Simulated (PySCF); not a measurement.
C5H3ClOS (SMILES O=C(Cl)c1cccs1)

```xyz
11

O     2.6456    1.1403    1.0506
C     2.0494    0.2899    0.4686
Cl    2.9389   -1.0990   -0.2060
C     0.6399    0.2064    0.2115
C    -0.0941   -0.7507   -0.4525
C    -1.4622   -0.4548   -0.4826
C    -1.7578    0.7173    0.1541
S    -0.3796    1.4859    0.8037
H     0.3471   -1.6247   -0.8948
H    -2.1998   -1.0788   -0.9536
H    -2.7221    1.1709    0.2752
```

Geometry: GFN2-xTB.

Method: PySCF 2.14.0, PBE0/pcSseg-1, SCF density, gas phase, non-relativistic.

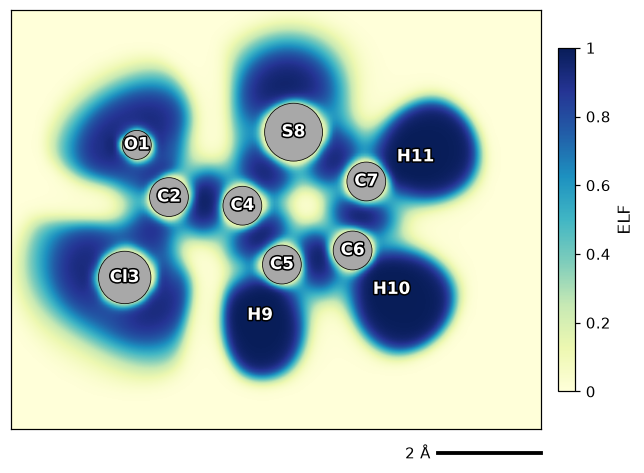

Figure 1. Electron localisation function on the molecular plane. Grey discs cover the atomic cores.

> Read the bonding off the picture.

The plane passes through O, C, Cl, S and H nuclei.
C–O (1.19 Å): the ELF peaks at about 0.85 between the atoms; a short, multiple covalent bond.
C–C (1.37 Å): the ELF peaks at about 0.95 between the atoms (localised, covalent bonding).
C–S (1.71 Å): the ELF peaks at about 0.90 between the atoms, as expected for a covalent bond.
C–Cl (1.78 Å): the ELF peaks at about 0.90 between the atoms, as expected for localised, covalent bonding.
C–H (1.07 Å): the ELF climbs to about 1 towards the hydrogen, as it does in any bond to H: a covalent bond by its length.
The ELF also peaks beside Cl3, O1 and S8, away from the bonds: lone-pair regions.

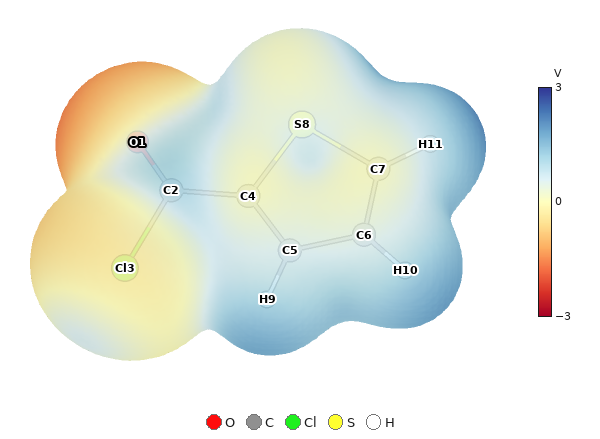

Figure 2. The electrostatic potential painted on the density surface at 0.004 e/bohr³, seen at a tilt; red is negative and blue positive.

> Describe the electrostatic potential map.

The most negative region (about −1.6 V, or −37 kcal/mol for a unit charge) lies over O1, the most positive (about +2.1 V, or +48 kcal/mol for a unit charge) over C7, S8 and H11. Cl3 shows a σ-hole: about +0.6 V, or +14 kcal/mol for a unit charge at the tip opposite its bond, against about −0.1 V on its flanks. O1 is a likely acceptor of a hydrogen bond.

> How polar is the molecule by this calculation?

Its dipole moment is 4.47 D.

Run time: the PBE0/pcSseg-1 NMR shielding run behind this (11 atoms in its input) took 32 s (wall time) on one thread (processor not recorded).
